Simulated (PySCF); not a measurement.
## Electronic structure of C₅H₁₀ClGa (SMILES [Cl][GaH][CH2]CC1CC1) in real space

Input file:

```
{"job": {"kind": "uv", "xc": "wB97X-D", "basis": "def2-SVPD", "nstates": 8, "ntriplets": 3}, "charge": 0, "multiplicity": 1}
Cl     3.657855     1.747230     0.141431
Ga     3.144908    -0.276183     0.021115
C      1.198554    -0.904818    -0.177350
C      0.296288     0.310145    -0.417406
C     -1.165041    -0.075656    -0.433851
C     -2.210354     0.921792    -0.035383
C     -1.899060    -0.236609     0.863312
H      4.394477    -1.258544     0.091693
H      1.116989    -1.617056    -1.004798
H      0.878545    -1.435332     0.726469
H      0.459230     1.052068     0.374040
H      0.565225     0.784598    -1.369726
H     -1.422997    -0.765634    -1.229411
H     -3.150206     0.925502    -0.565908
H     -1.882943     1.903283     0.272141
H     -1.361774    -0.034246     1.778153
H     -2.626694    -1.028510     0.955569
```

Launched as:

```sh
OMP_NUM_THREADS=1 python probes_run.py task.json out
```

Geometry: GFN2-xTB.

Theory: PySCF 2.14.0, wB97X-D/def2-SVPD, SCF density, gas phase.

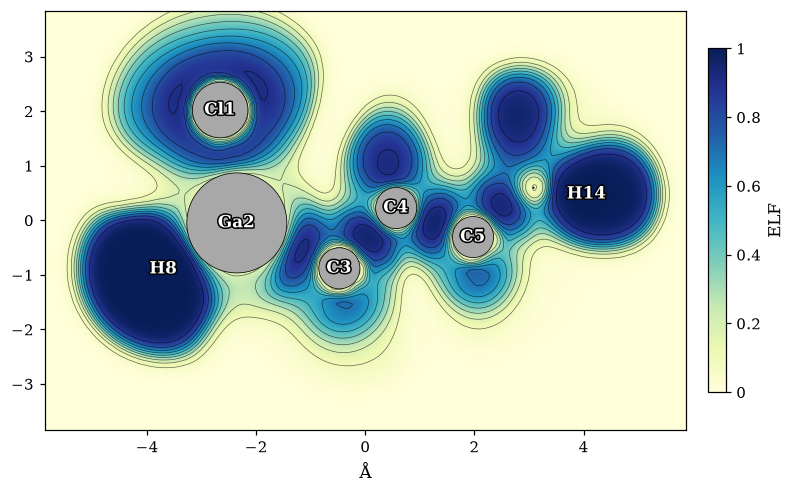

Figure 1. Electron localisation function on the plane of atoms Cl1, Ga2 and H8. Grey discs cover the atomic cores.

Question: Interpret the plot.

Answer: The plane passes through Cl, Ga, C and H nuclei.
C–C (1.51 Å): the ELF peaks at about 0.95 between the atoms, as expected for localised, covalent bonding.
C–Ga (2.05 Å): the ELF peaks at about 0.90 in the valence shell of C, 0.7 Å from its nucleus, and is about 0.65 at the midpoint.
Ga–Cl (2.09 Å): the ELF peaks at about 0.85 in the valence shell of Cl, 0.8 Å from its nucleus, and is about 0.55 at the midpoint.
Ga–H (1.59 Å): the ELF climbs to about 1 towards the hydrogen.
The ELF also peaks beside Cl1, away from the bonds: lone-pair regions.

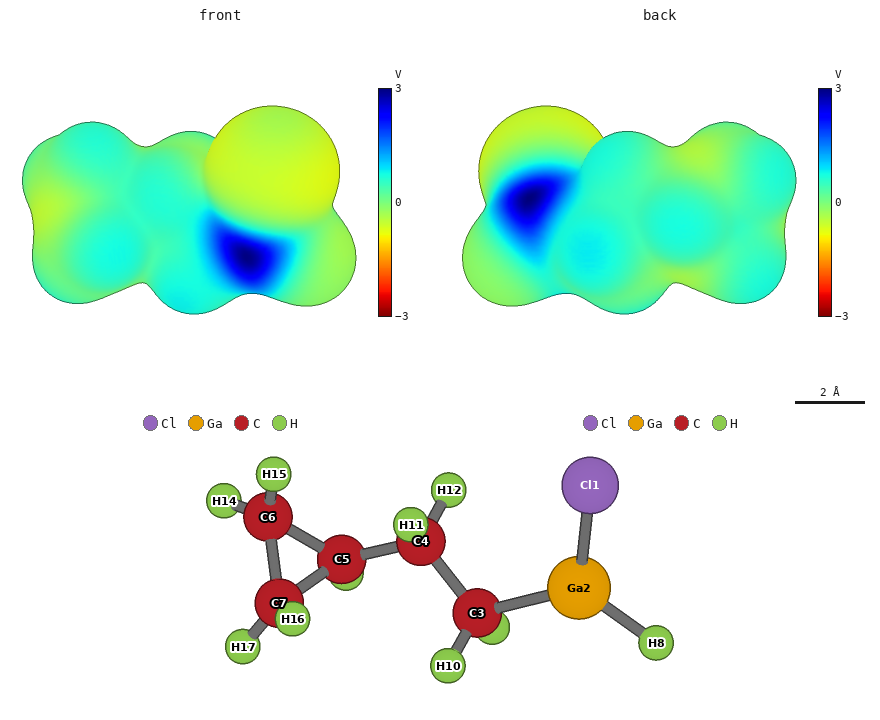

Figure 2. The electrostatic potential painted on the density surface at 0.002 e/bohr³, seen from the front and from behind; red is negative and blue positive. The bare structure is drawn below in the same view.

Question: Which sites attract a positive test charge, and which a negative one?

Answer: A positive charge is drawn to the negative regions and a negative charge to the positive ones. The most negative region (about −0.7 V) lies over Cl1, the most positive (about +2.9 V) over Ga2.

Question: How polar is the molecule by this calculation?

Answer: Its dipole moment is 2.10 D.

The TDDFT wB97X-D/def2-SVPD run behind this (17 atoms in its input) needed 2.3 min of wall time on one thread of Arm Neoverse N1, with a peak memory of 1.2 GiB. The host was shared, so the time is rough.
